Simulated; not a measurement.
# Phonons of TaTi2 in the C11b ordering

Question: is the lattice of TaTi2 in the C11b ordering stable, and if so, what are its coupling constant and resistivity?

Calculated with an electronic-structure code; DFT PBE, scalar-relativistic, plane waves, PAW.

The structure was built from a prototype and need not be the compound's stable phase.

**1. The starting structure**

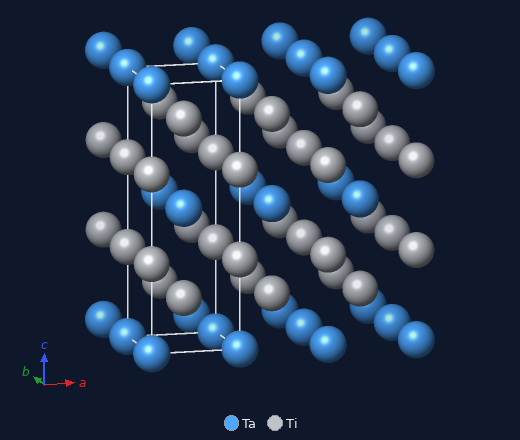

The cell as given, slightly off an axis (tantalum blue, titanium light grey). 3×2×1 cells are drawn. This picture shows the conventional cell, with its axes. Some periodic images of atoms are drawn too.

**2. Relaxing cell and atoms**

Lattice constant and positions set the bands and the force constants, so the cell is relaxed first.

input.yaml reads:

```yaml
crystal:
  lattice:
    - [3.29044, 0.0, 0.0]
    - [0.0, 3.29044, 0.0]
    - [1.64522, 1.64522, 4.93566]
  atoms:
    - { symbol: Ta, position: [0.0, 0.0, 0.0] }
    - { symbol: Ti, position: [0.66666667, 0.66666667, 0.66666667] }
    - { symbol: Ti, position: [0.33333333, 0.33333333, 0.33333333] }
kpoints:
  mp_grid: { grid: [10, 10, 10] }
hamiltonian:
  xc: pbe
scf:
  occupations: { method: gaussian, width: 0.1 }
output:
  forces: true
  stress: true
  eigenvalues: true
relax:
  adjacent_minimum: "off"
  f_tol: 0.005
  max_steps: 80
  cell: { stress_tol: 0.05 }
```

Launch:

```console
> dft run input.yaml --threads 4 --pin off --max-ram 8192MiB --backend cpu --events-out ev --progress --plain --runs-dir out
```

Numbers of over 12 decimals in the logs are rounded to 6 here.

Output:

```text
Engine: dft, x86_64-unknown-linux-gnu
Pseudopotentials: kind: paw
Pseudopotential: Ta, paw, valence charge 13, recommended cutoff 420 eV (normal), Ta.paw
Pseudopotential: Ti, paw, valence charge 12, recommended cutoff 420 eV (normal), Ti.paw
Functional definition: PBE
  parameter kappa = 0.804
  parameter beta = 0.066725
  exchange = pbe_x(kappa = kappa, mu = beta*pi^2/3)
  correlation = pbe_c(beta = beta)
Crystal: 3 atoms, lattice volume = 53.438 Å³
Basis set: ecut = 420 eV, 1045 PW (Γ), exchange–correlation on 48×48×80 points (8 copies of the dense FFT grid, shifted against one another)
Bands: 23, of which v1, the nominal top of the filled ones, is band 19 counted from 1 (18 counted from 0)
Symmetry: 16 space group operations
Space group: I4/mmm (ITA 139), of the structure as read, at distance tolerance 3.8e-5 Å
k-points: 102 of 1000
Non-local potential: Ta, projectors of the file, l = 0: 3, l = 1: 2, l = 2: 2, l = 3: 1
Non-local potential: Ti, projectors of the file, l = 0: 3, l = 1: 2, l = 2: 3, l = 3: 1
PAW form: soft (Blöchl's): semilocal exchange-correlation on the pseudo side does not see the compensation charge
PAW one-centre angular grid: Ta, 590 points (default); XC on 64 Gauss nodes
PAW one-centre angular grid: Ti, 590 points (default); XC on 64 Gauss nodes
Initial density: superposition of atomic densities (neutral atoms: chi_scale 0, normalization atom), corrected by the library's trained network
Initial wavefunctions: pseudopotential atomic-orbital guess
Functional: x = pbe(κ = 0.804, μ = 0.219515), c = pbe(β = 0.066725)
SCF iter   1: F=—  HF=-14931.297383 eV  |F-HF|=—  |Δ(HF+E_count)|=         —  Δρ=1.01e-2  dr2=1.73e-1  ethr=1.77e-3  ⟨swp⟩=4.0  Hψ=8302  notcnv=0
preconditioner: auto → Kerker (q_TF=auto, 2.566 Å⁻¹)  [metal: Δε(μ)=0.000 eV  Ē_g=2.977 eV  σ=0.100 eV  W_gap=0.00  n_scr=12 (ndim 8)  ℏωp=18.3 eV  f_vac=0.000  D(μ)=6.67/eV (n_scr^D=110)]
SCF iter   2: F=—  HF=-14931.283849 eV  |F-HF|=—  |Δ(HF+E_count)|=   1.35e-2  Δρ=3.10e-3  dr2=1.70e-2  ethr=4.66e-4  ⟨swp⟩=1.3  Hψ=3199  notcnv=0  defer=7
SCF iter   3: F=—  HF=-14931.282408 eV  |F-HF|=—  |Δ(HF+E_count)|=   1.44e-3  Δρ=8.10e-4  dr2=3.51e-4  ethr=4.58e-5  ⟨swp⟩=2.0  Hψ=2644  notcnv=0  defer=7
SCF iter   4: F=—  HF=-14931.282411 eV  |F-HF|=—  |Δ(HF+E_count)|=   3.34e-6  Δρ=1.94e-4  dr2=1.93e-5  ethr=9.50e-7  ⟨swp⟩=2.1  Hψ=2850  notcnv=0  defer=7
SCF iter   5: F=—  HF=-14931.282417 eV  |F-HF|=—  |Δ(HF+E_count)|=   5.67e-6  Δρ=3.64e-5  dr2=6.88e-7  ethr=5.22e-8  ⟨swp⟩=2.0  Hψ=2711  notcnv=0  defer=7
SCF iter   6: F=-14931.282417 eV  HF=-14931.282417 eV  |F-HF|=2.03e-8  |Δ(HF+E_count)|=   5.84e-8  Δρ=6.27e-6  dr2=2.49e-8  ethr=2.70e-10  ⟨swp⟩=6.1  Hψ=9692  notcnv=0
SCF 1 converged in 6 iterations: F = -14931.282417 eV  dr2 = 2.49e-8
  greatest PAW one-centre occupation: 0.999 electrons in one spin orbital (limit 2), on the Ta atom at site 0 (counted from 0), in its partial waves of l = 0
relax step   1: F+E_penalty+E_count = -14931.28241677 eV  Δ(F+E_penalty+E_count) = +0.000e0 eV  max|allowed force component| = 3.838e-1 eV/Å  Δτ_max = 0.0000 Å  P = -2.600 GPa  Ω = 53.438 Å³  (6 SCF iters, dr2 threshold 1.00e-7 eV, accepted)
Crystal: 3 atoms, lattice volume = 50.502 Å³
Basis set: ecut = 420 eV, 981 PW (Γ), exchange–correlation on 48×48×80 points (8 copies of the dense FFT grid, shifted against one another)
Initial density: handed on by an earlier stage of this run
Initial wavefunctions: those handed on with the density
iter 1 solved again at ethr=2.87e-3 eV; its pass at ethr=3.10e-3 eV (dr2=1.06e0 eV) is discarded
SCF iter   1: F=—  HF=-14931.380801 eV  |F-HF|=—  |Δ(HF+E_count)|=         —  Δρ=2.46e-2  dr2=1.07e0  ethr=2.87e-3  ⟨swp⟩=1.0  Hψ=15085  notcnv=0
preconditioner: auto → Kerker (q_TF=auto, 2.590 Å⁻¹)  [metal: Δε(μ)=0.006 eV  Ē_g=3.245 eV  σ=0.100 eV  W_gap=0.03  n_scr=10 (ndim 8)  ℏωp=18.8 eV  f_vac=0.000  D(μ)=5.78/eV (n_scr^D=78)]
SCF iter   2: F=—  HF=-14931.282835 eV  |F-HF|=—  |Δ(HF+E_count)|=   9.80e-2  Δρ=8.32e-3  dr2=1.46e-1  ethr=2.87e-3  ⟨swp⟩=2.1  Hψ=2826  notcnv=0
SCF iter   3: F=—  HF=-14931.263205 eV  |F-HF|=—  |Δ(HF+E_count)|=   1.96e-2  Δρ=1.88e-3  dr2=6.02e-3  ethr=3.93e-4  ⟨swp⟩=2.1  Hψ=3136  notcnv=0
SCF iter   4: F=—  HF=-14931.262153 eV  |F-HF|=—  |Δ(HF+E_count)|=   1.05e-3  Δρ=3.97e-4  dr2=1.12e-4  ethr=1.63e-5  ⟨swp⟩=2.0  Hψ=3086  notcnv=0  defer=1
SCF iter   5: F=—  HF=-14931.262151 eV  |F-HF|=—  |Δ(HF+E_count)|=   2.25e-6  Δρ=8.47e-5  dr2=4.52e-6  ethr=3.04e-7  ⟨swp⟩=2.0  Hψ=2968  notcnv=0  defer=1
SCF iter   6: F=-14931.262150 eV  HF=-14931.262151 eV  |F-HF|=1.05e-7  |Δ(HF+E_count)|=   2.95e-7  Δρ=1.98e-5  dr2=1.52e-7  ethr=8.11e-10  ⟨swp⟩=6.8  Hψ=11054  notcnv=0
the search or the solves at the SCF's close seem to have found levels that the self-consistency loop had missed (the run counts 5). By its estimate they hold under 1e-12 electrons; where the run keeps them, the occupations were computed again with them
SCF 2 converged in 6 iterations: F = -14931.262150 eV  dr2 = 1.52e-7
  greatest PAW one-centre occupation: 1.000 electrons in one spin orbital (limit 2), on the Ta atom at site 0 (counted from 0), in its partial waves of l = 0
relax step   2: F+E_penalty+E_count = -14931.26215040 eV  Δ(F+E_penalty+E_count) = +2.027e-2 eV  max|allowed force component| = 3.933e-1 eV/Å  Δτ_max = 0.0799 Å  P = +6.478 GPa  Ω = 50.502 Å³  energy of the carried Pulay correction = +5.235e-4 eV  (6 SCF iters, dr2 threshold 3.00e-7 eV, rejected (line search))
Crystal: 3 atoms, lattice volume = 53.240 Å³
Basis set: ecut = 420 eV, 1029 PW (Γ), exchange–correlation on 48×48×80 points (8 copies of the dense FFT grid, shifted against one another)
iter 1 solved again at ethr=3.81e-4 eV; its pass at ethr=3.10e-3 eV (dr2=1.41e-1 eV) is discarded
SCF iter   1: F=—  HF=-14931.324388 eV  |F-HF|=—  |Δ(HF+E_count)|=         —  Δρ=8.65e-3  dr2=1.41e-1  ethr=3.81e-4  ⟨swp⟩=1.0  Hψ=14641  notcnv=0
preconditioner: auto → Kerker (q_TF=auto, 2.568 Å⁻¹)  [metal: Δε(μ)=0.009 eV  Ē_g=2.984 eV  σ=0.100 eV  W_gap=0.05  n_scr=10 (ndim 8)  ℏωp=18.3 eV  f_vac=0.000  D(μ)=6.14/eV (n_scr^D=78)]
SCF iter   2: F=—  HF=-14931.311933 eV  |F-HF|=—  |Δ(HF+E_count)|=   1.25e-2  Δρ=2.75e-3  dr2=1.63e-2  ethr=3.80e-4  ⟨swp⟩=1.7  Hψ=2495  notcnv=0
SCF iter   3: F=—  HF=-14931.310000 eV  |F-HF|=—  |Δ(HF+E_count)|=   1.93e-3  Δρ=6.74e-4  dr2=5.89e-4  ethr=4.40e-5  ⟨swp⟩=1.8  Hψ=2586  notcnv=0
SCF iter   4: F=—  HF=-14931.309902 eV  |F-HF|=—  |Δ(HF+E_count)|=   9.82e-5  Δρ=1.52e-4  dr2=1.52e-5  ethr=1.59e-6  ⟨swp⟩=2.0  Hψ=2914  notcnv=0
[...]
[... from here on, the SCF cycles and remarks between the steps are left out ...]
relax step   4: F+E_penalty+E_count = -14931.31463019 eV  Δ(F+E_penalty+E_count) = -4.726e-3 eV  max|allowed force component| = 1.538e-2 eV/Å  Δτ_max = 0.0041 Å  P = +0.772 GPa  Ω = 52.319 Å³  energy of the carried Pulay correction = +1.961e-4 eV  (6 SCF iters, dr2 threshold 3.00e-7 eV, accepted)
relax step   5: F+E_penalty+E_count = -14931.31598188 eV  Δ(F+E_penalty+E_count) = -1.352e-3 eV  max|allowed force component| = 1.146e-2 eV/Å  Δτ_max = 0.0012 Å  P = +0.271 GPa  Ω = 52.526 Å³  energy of the carried Pulay correction = +1.596e-4 eV  (6 SCF iters, dr2 threshold 3.00e-7 eV, accepted)
relax step   6: F+E_penalty+E_count = -14931.31834355 eV  Δ(F+E_penalty+E_count) = -2.362e-3 eV  max|allowed force component| = 2.241e-2 eV/Å  Δτ_max = 0.0018 Å  P = -0.232 GPa  Ω = 52.762 Å³  energy of the carried Pulay correction = +1.181e-4 eV  (6 SCF iters, dr2 threshold 3.00e-7 eV, accepted)
relax step   7: F+E_penalty+E_count = -14931.31941267 eV  Δ(F+E_penalty+E_count) = -1.069e-3 eV  max|allowed force component| = 7.503e-3 eV/Å  Δτ_max = 0.0067 Å  P = +0.073 GPa  Ω = 52.631 Å³  energy of the carried Pulay correction = +1.410e-4 eV  (6 SCF iters, dr2 threshold 3.00e-7 eV, accepted)
relax step   8: F+E_penalty+E_count = -14931.31930042 eV  Δ(F+E_penalty+E_count) = +1.122e-4 eV  max|allowed force component| = 2.047e-3 eV/Å  Δτ_max = 0.0022 Å  P = +0.259 GPa  Ω = 52.596 Å³  energy of the carried Pulay correction = +1.473e-4 eV  (6 SCF iters, dr2 threshold 4.35e-8 eV, rejected (line search))
relax step   9: F+E_penalty+E_count = -14931.31982439 eV  Δ(F+E_penalty+E_count) = -4.117e-4 eV  max|allowed force component| = 1.607e-3 eV/Å  Δτ_max = 0.0005 Å  P = -0.005 GPa  Ω = 52.685 Å³  energy of the carried Pulay correction = +1.316e-4 eV  (7 SCF iters, accepted)
relax step  10: F+E_penalty+E_count = -14931.31853440 eV  Δ(F+E_penalty+E_count) = +1.290e-3 eV  max|allowed force component| = 4.963e-2 eV/Å  Δτ_max = 0.0087 Å  P = -0.396 GPa  Ω = 52.828 Å³  energy of the carried Pulay correction = +1.064e-4 eV  (6 SCF iters, dr2 threshold 1.77e-8 eV, rejected (line search))
relax step  11: F+E_penalty+E_count = -14931.31963723 eV  Δ(F+E_penalty+E_count) = +1.872e-4 eV  max|allowed force component| = 4.515e-2 eV/Å  Δτ_max = 0.0043 Å  P = +0.333 GPa  Ω = 52.590 Å³  energy of the carried Pulay correction = +1.482e-4 eV  (8 SCF iters, rejected (line search))
relax step  12: F+E_penalty+E_count = -14931.31993826 eV  Δ(F+E_penalty+E_count) = -1.139e-4 eV  max|allowed force component| = 8.907e-4 eV/Å  Δτ_max = 0.0006 Å  P = +0.002 GPa  Ω = 52.688 Å³  energy of the carried Pulay correction = +1.310e-4 eV  (8 SCF iters, accepted)
relax step  13: F+E_penalty+E_count = -14931.31995204 eV  Δ(F+E_penalty+E_count) = -1.379e-5 eV  max|allowed force component| = 8.241e-4 eV/Å  Δτ_max = 0.0003 Å  P = -0.013 GPa  Ω = 52.699 Å³  energy of the carried Pulay correction = +1.291e-4 eV  (6 SCF iters, accepted)
Basis set: ecut = 420 eV, 1039 PW (Γ), exchange–correlation on 48×48×72 points (8 copies of the dense FFT grid, shifted against one another)
Initial wavefunctions: pseudopotential atomic-orbital guess (no wavefunctions were taken with the density)
iter 1 solved again at ethr=3.31e-8 eV; its pass at ethr=3.10e-3 eV (dr2=1.23e-5 eV) is discarded
SCF iter   1: F=—  HF=-14931.319869 eV  |F-HF|=—  |Δ(HF+E_count)|=         —  Δρ=2.98e-4  dr2=1.61e-6  ethr=3.31e-8  ⟨swp⟩=4.0  Hψ=15998  notcnv=0
SCF iter   2: F=—  HF=-14931.319925 eV  |F-HF|=—  |Δ(HF+E_count)|=   5.55e-5  Δρ=1.52e-4  dr2=4.50e-7  ethr=4.35e-9  ⟨swp⟩=1.0  Hψ=2371  notcnv=0
SCF iter   3: F=—  HF=-14931.319949 eV  |F-HF|=—  |Δ(HF+E_count)|=   2.38e-5  Δρ=6.10e-6  dr2=8.49e-9  ethr=1.22e-9  ⟨swp⟩=2.5  Hψ=3695  notcnv=0
SCF iter   4: F=—  HF=-14931.319949 eV  |F-HF|=—  |Δ(HF+E_count)|=   1.94e-8  Δρ=1.62e-6  dr2=6.07e-10  ethr=2.30e-11  ⟨swp⟩=2.3  Hψ=3329  notcnv=0
iter 5 did not close the SCF: its close was put off for the readings that it lacked (scf_convergence_deferred on its scf_iter line)
SCF iter   5: F=-14931.319949 eV  HF=-14931.319949 eV  |F-HF|=1.46e-11  |Δ(HF+E_count)|=  4.73e-10  Δρ=2.45e-7  dr2=2.97e-11  ethr=1.64e-12  ⟨swp⟩=2.1  Hψ=3029  notcnv=0
SCF iter   6: F=-14931.319949 eV  HF=-14931.319949 eV  |F-HF|=0.00e0  |Δ(HF+E_count)|=    0.00e0  Δρ=5.17e-8  dr2=1.62e-12  ethr=1.00e-12  ⟨swp⟩=4.0  Hψ=9581  notcnv=0
SCF 14 converged in 6 iterations: F = -14931.319949 eV  dr2 = 1.62e-12
relax step  14: F+E_penalty+E_count = -14931.31994862 eV  Δ(F+E_penalty+E_count) = +3.420e-6 eV  max|allowed force component| = 6.527e-4 eV/Å  Δτ_max = 0.0000 Å  P = -0.000 GPa  Ω = 52.699 Å³  stress off target by 7.68e-4 GPa  SCF on the basis re-selected at this cell (its energy is not comparable with the rows above)  (6 SCF iters)
basis re-selected at this cell: Δ(F+E_penalty+E_count) = +3.420e-6 eV, ΔP = +0.013 GPa vs the last step (what re-selecting the basis moved, of the pressure what is left beyond the Pulay correction that the steps carried, after the strain that the cell walked since its last selection, with what the two solves' SCF thresholds leave and, on support functions, any second-order correction that the steps lacked; it is no measure of the basis error at this ecutwfc). The dense FFT grid was sized anew with the basis: this SCF ran on 24×24×36 points, the steps before it on 24×24×40, so part of this shift can come from that change (see relax.cell in the input reference). [rest of the remark cut]
SCF converged after 6 iterations
Free energy (F): -14931.319949 eV
Harris-Foulkes:  -14931.319949 eV  (|F-HF|=0.00e0)
Internal energy: -14931.287947 eV  (E = F + TS)
E sigma→0 (E₀):  -14931.303948 eV
Entropy (-TS):   -0.032002 eV (-10.667 meV/atom)
Fermi energy:    15.084020 eV
--- Per-component energies (eV) ---
  E_band       = -418.620184
  E_kinetic    = 911.262082
  E_local      = -2180.388277  (includes V_loc(G=0)·N_el)
  E_nonlocal   = 31.043666
  E_hartree    = 860.991678
  E_xc         = -413.312246
  E_vxc        = -447.856393  (∫ρ·V_xc dr)
  E_paw        = -10491.779748  (= ΣΔE_a)
  E_vpaw       = -454.665013  (= ΣTr[D̂ρ^β])
  E_aug_tail   = 0.000382  (compensation charges beyond the density's cutoff)
  E_ewald      = -3649.105483
  E_smearing   = -0.032002  (= −TS)
  E_closure    = 0.000000  (closes the sum)
  Σ components = -14931.319949   (vs F -14931.319949, Δ=0.00e0)
--- Forces (eV/Å), atoms counted from 1 ---
  atom   1  Ta    -0.00000000     0.00000000     0.00000000
  atom   2  Ti     0.00000000     0.00000000    -0.00065267
  atom   3  Ti     0.00000000     0.00000000     0.00065267
  max |Σ_I F_I| component: 3.94e-31 eV/Å
--- Stress (GPa, compression-positive) ---
       -0.000281       0.000000       0.000000
        0.000000      -0.000281       0.000000
        0.000000       0.000000      -0.000768
  P = ⅓ Tr σ = -0.0004 GPa (-0.004 kbar)
--- Band table (eV; the first three rows and the last of 102) ---
  k-point 0: bands = [... 15 lower, 13.8230, 14.0834, 15.3313, 16.3719, 16.3719, 16.6336, 16.6336, 16.8128]
  k-point 1: bands = [... 15 lower, 13.6698, 14.3155, 15.3714, 16.2786, 16.2786, 16.3441, 16.3441, 17.2708]
  k-point 2: bands = [... 15 lower, 13.2820, 14.8185, 15.4905, 15.9934, 15.9934, 16.2190, 16.2190, 17.4645]
  k-point 101: bands = [... 15 lower, 13.9140, 14.6029, 14.7456, 14.9258, 15.1717, 15.4648, 17.3350, 17.6487]
--- Relaxed structure (13 steps of the walk, 9 accepted, 1 SCFs on fresh bases) ---
  F+E_penalty+E_count = -14931.31994862 eV   max|allowed force component| = 6.527e-4 eV/Å   (the final SCF, on the basis selected at the relaxed cell)
  cell:  # Å, volume = 52.6990 Å³
    - [3.396385, 0, 0.0]
    - [0, 3.396385, 0.0]
    - [1.698193, 1.698193, 4.568447]
  atoms:
    - { symbol: Ta, position: [0, 0, 0] }
    - { symbol: Ti, position: [0.661712, 0.661712, 0.676575] }
    - { symbol: Ti, position: [0.338288, 0.338288, 0.323425] }
```

Run time: 28 s. Hardware: 4 threads of Intel Xeon Platinum 8259CL at 2.50GHz (Skylake/Cascade Lake), shared host; peak memory 0.53 GiB.

Step by step:

```tsv
step	energy less that of the first step (eV)	largest force component (eV/Å)	pressure (GPa)	volume (Å³)
1	0.0000	0.3838	-2.60	53.44
2	0.0203	0.3933	6.48	50.50
3	-0.0275	0.0064	-1.43	53.24
4	-0.0322	0.0154	0.77	52.32
5	-0.0336	0.0115	0.27	52.53
6	-0.0359	0.0224	-0.23	52.76
7	-0.0370	0.0075	0.07	52.63
8	-0.0369	0.0020	0.26	52.60
9	-0.0374	0.0016	-0.01	52.68
10	-0.0361	0.0496	-0.40	52.83
11	-0.0372	0.0451	0.33	52.59
12	-0.0375	0.0009	0.00	52.69
13	-0.0375	0.0008	-0.01	52.70
14*	-0.0375	0.0007	0.00	52.70
```

Relaxation steps marked * repeat the geometry before them on a plane-wave basis chosen anew for their cell, so energy and pressure can jump there. Relaxation steps 2, 8, 10, 11 were tried and not accepted.

The run keeps the 16 symmetry operations that it works with, so distortions that break them were not tested.

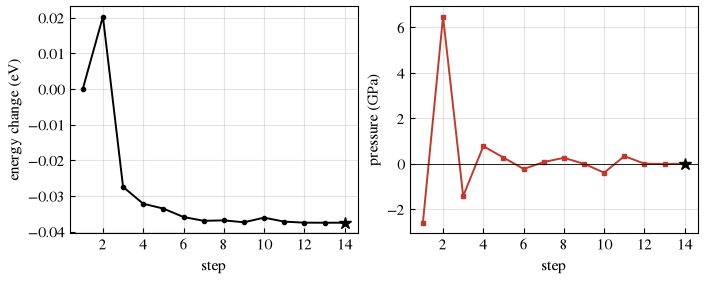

Energy and pressure along the relaxation. Stars mark steps on a basis chosen anew.

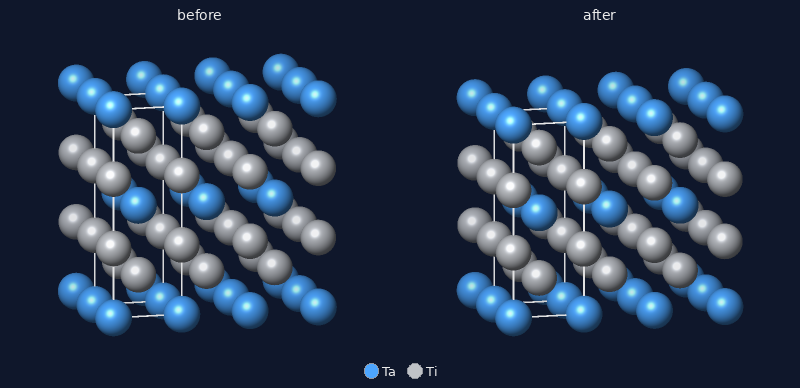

Before and after, at one scale.

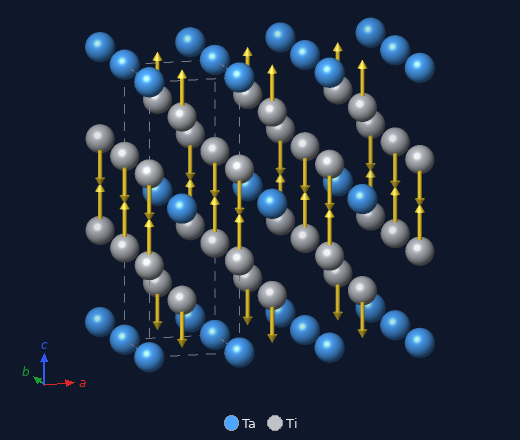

Displacements in the relaxation, exaggerated, measured against the changing cell; the longest in the cell stands for 0.05 Å. 3×2×1 conventional cells are drawn. Some periodic images of atoms are drawn too.

```tsv
conventional cell, symmetrised	before	after	change
a (Å)	3.290	3.396	+3.2 %
b (Å)	3.290	3.396	+3.2 %
c (Å)	9.871	9.137	-7.4 %
volume (Å³/atom)	17.81	17.57	-1.4 %
```

The atoms that moved most (Å, as changes of fractional coordinates times the final cell):

```tsv
atom	dx	dy	dz	length
Ti3	0.000	0.000	-0.045	0.045
Ti2	0.000	0.000	0.045	0.045
```

The relaxed structure:

```
Ta Ti
1.0
     3.39639    0.00000    0.00000
     0.00000    3.39639    0.00000
     1.69819    1.69819    4.56845
Ta Ti
1 2
Direct
  0.00000 0.00000 0.00000
  0.66171 0.66171 0.67658
  0.33829 0.33829 0.32342
```

Numbers from this step:

```
pressure          : -4.44e-4 GPa
volume per atom   : 17.57 Å³
metallic on mesh  : yes
gap on the k-mesh : 0 eV
```

The largest force is now 6.5e-4 eV/Å and the largest stress component 7.7e-4 GPa.

**3. Relaxing tightly for phonons**

Residual forces and stress shift phonon frequencies, so the cell is relaxed again, with tight thresholds and the mesh and smearing of this input.

input.yaml reads:

```yaml
crystal:
  lattice:
    - [3.3963853729, 0.0, 0.0]
    - [0.0, 3.3963853729, 0.0]
    - [1.6981926864, 1.6981926864, 4.5684474014]
  atoms:
    - { symbol: Ta, position: [0.0, 0.0, 0.0] }
    - { symbol: Ti, position: [0.6617123884, 0.6617123884, 0.6765752232] }
    - { symbol: Ti, position: [0.3382876116, 0.3382876116, 0.3234247768] }
kpoints:
  mp_grid: { grid: [8, 8, 8] }
hamiltonian:
  xc: pbe
scf:
  occupations: { method: methfessel_paxton, width: 0.2 }
output:
  forces: true
  stress: true
  eigenvalues: true
relax:
  adjacent_minimum: "off"
  f_tol: 0.001
  max_steps: 60
  cell: { stress_tol: 0.01 }
```

Output:

```text
[the first part of the log is left out]
  E_vxc        = -447.861985  (∫ρ·V_xc dr)
  E_paw        = -10491.784326  (= ΣΔE_a)
  E_vpaw       = -454.666453  (= ΣTr[D̂ρ^β])
  E_aug_tail   = 0.000395  (compensation charges beyond the density's cutoff)
  E_ewald      = -3649.147136
  E_smearing   = -0.006096  (= −TS)
  E_closure    = 0.000000  (closes the sum)
  Σ components = -14931.306906   (vs F -14931.306906, Δ=0.00e0)
--- Forces (eV/Å), atoms counted from 1 ---
  atom   1  Ta     0.00000000    -0.00000000     0.00000000
[...]
-0.000000      -0.000000       0.003921
  P = ⅓ Tr σ = -0.0002 GPa (-0.002 kbar)
--- Band table (eV; the first three rows and the last of 59) ---
[...]
--- Relaxed structure (7 steps of the walk, 6 accepted, 1 SCFs on fresh bases) ---
[...]
cell:  # Å, volume = 52.6907 Å³
    - [3.369909, 5.144049926777881e-18, 1.844116140272193e-11]
    - [5.1440499281285184e-18, 3.369909, 1.8441163313839836e-11]
    - [1.684954, 1.684954, 4.639783]
  atoms:
    - { symbol: Ta, position: [0, 0, 0] }
    - { symbol: Ti, position: [0.661233, 0.661233, 0.677534] }
    - { symbol: Ti, position: [0.338767, 0.338767, 0.322466] }
```

The job ended after 8.8 s (4 threads; peak memory 0.49 GiB; 31 s of CPU time).

Step by step:

```tsv
step	energy less that of the first step (eV)	largest force component (eV/Å)	pressure (GPa)	volume (Å³)
1	0.0000	0.0206	0.00	52.70
2	-0.0005	0.0115	0.00	52.72
3	-0.0009	0.0049	-0.07	52.73
4	-0.0009	0.0073	0.29	52.58
5	-0.0010	0.0012	-0.02	52.71
6	-0.0010	0.0004	0.00	52.69
7	-0.0010	0.0000	0.00	52.69
8	-0.0010	0.0000	0.00	52.69
```

The log counts 1 steps on a newly chosen plane-wave basis, not all of them marked here; energy and pressure can jump at such steps. Relaxation step 4 was tried and not accepted.

```tsv
conventional cell, symmetrised	before	after	change
a (Å)	3.396	3.370	-0.8 %
b (Å)	3.396	3.370	-0.8 %
c (Å)	9.137	9.280	+1.6 %
volume (Å³/atom)	17.57	17.56	-0.0 %
```

Final coordinates:

```xyz
3
Lattice="3.3699 0.0000 0.0000 0.0000 3.3699 0.0000 1.6850 1.6850 4.6398" Properties=species:S:1:pos:R:3 pbc="T T T"
Ta    0.0000    0.0000    0.0000
Ti    3.3699    3.3699    3.1436
Ti    1.6850    1.6850    1.4962
```

Numbers from this step:

```
pressure        : -1.60e-4 GPa
volume per atom : 17.56 Å³
```

The largest force is now 4.2e-5 eV/Å and the largest stress component 0.0039 GPa, small enough for phonons.

(Part 1 of 3 ends here.)

[Logs are printed without paths, hosts, clocks, repeated set-up lines and the standing remarks that a program may print on its own settings, such as how far it seeks lower states.]

[Hosts, paths, dates, database ids (printed as entryN), source tags and the programs' standing remarks are cut or masked in the printed files.]
